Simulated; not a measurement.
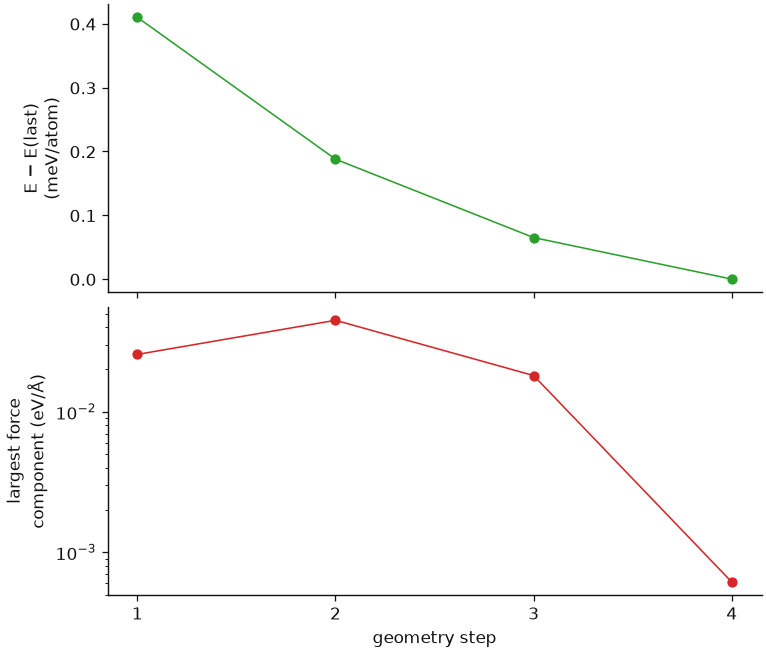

History of a geometry optimisation. The volume is held, while cell shape and atoms may move. A closing SCF on a freshly chosen basis isn't drawn.

System: ZnAt₂ (P-3m1, 3 atoms in the cell).
Method: DFT PBEsol, scalar-relativistic, plane waves, PAW; cutoff 600 eV, 6×6×4 k-mesh, Gaussian smearing of 0.05 eV.

**How did the optimisation end?**

The optimisation met its thresholds at geometry 4, counting the start as the first. The energy fell by about 0.41 meV/atom from the first step to the last. The largest force component goes from about 0.026 eV/Å at the start to 6 × 10⁻⁴ eV/Å at the end, with a peak of 0.045 eV/Å at step 2.

The PBEsol fixed-volume relaxation behind this (3 atoms in its input) took 15 s of wall time on 4 threads (processor not recorded). The program was a development build.
